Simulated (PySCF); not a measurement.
**BeCl2H (charge +1): density, localisation and related maps**

Input file:

```
{"job": {"kind": "inter", "xc": "wB97M-D3(BJ)", "basis": "def2-TZVPD", "pairs": true}, "charge": 1, "multiplicity": 1, "parts": [{"atoms": "0-0", "charge": 2, "multiplicity": 1}, {"atoms": "1-1", "charge": -1, "multiplicity": 1}, {"atoms": "2-3", "charge": 0, "multiplicity": 1}]}
Be    -0.489440     0.085732    -0.243298
Cl     0.536632     1.461344    -0.646522
Cl    -1.646092    -1.473038     0.235727
H     -1.762130    -1.248857     1.524827
```

Command:

```sh
OMP_NUM_THREADS=1 python cluster_run.py task.json out
```

Geometry: PBE0-D3(BJ)/def2-SVPD.

Level of theory: wB97M-D3(BJ)/def2-TZVPD, SCF density, gas phase (PySCF 2.14.0).

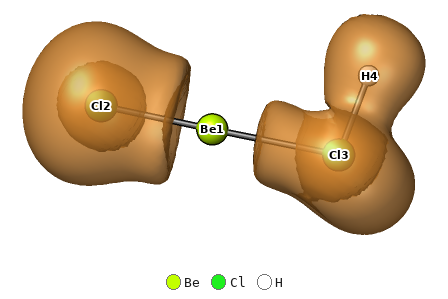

Figure 1. Isosurface of the ELF at 0.75 (orange), seen across its widest extent. Only the valence region is drawn (cores and ρ < 0.01 e/Å³ removed).

**Identify the bonds, lone pairs and shells in this picture.**

At this value the surface marks out one region wrapped around Cl (its valence shell) and one joined region spread over several atoms (Cl, H), in which their bonds and any lone pairs are merged. Along the contacts the grid gives the following. Be–Cl (1.76 Å): the ELF peaks at about 0.85 in the valence shell of Cl, 0.9 Å from its nucleus, and is about 0.85 at the midpoint. Cl–H (1.31 Å): the ELF climbs to about 1 towards the hydrogen, as it does in any bond to H: a covalent bond by its length.

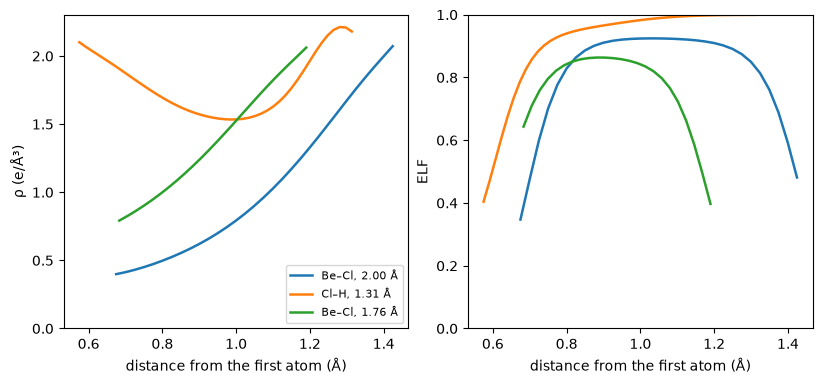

Figure 2. Total electron density and ELF along straight lines between neighbouring atoms. The curves leave out the atomic cores.

**What can be read from the curves?**

Be–Cl (2.00 Å): the density is about 0.79 e/Å³ at the midpoint; the ELF peaks at about 0.90 in the valence shell of Cl, 1.0 Å from its nucleus, and is about 0.90 at the midpoint.
Cl–H (1.31 Å): ρ at the midpoint is about 2 e/Å³; the ELF climbs to about 1 towards the hydrogen (a covalent bond by its length).
Be–Cl (1.76 Å): ρ is about 1.2 e/Å³ halfway; the ELF peaks at about 0.85 in the valence shell of Cl, 0.9 Å from its nucleus, and is about 0.85 at the midpoint.

The PySCF run behind this (4 atoms in its input) took 17 s of wall time on one thread of Arm Neoverse V1, with a peak memory of 0.44 GiB. The host was shared, so the time is rough.
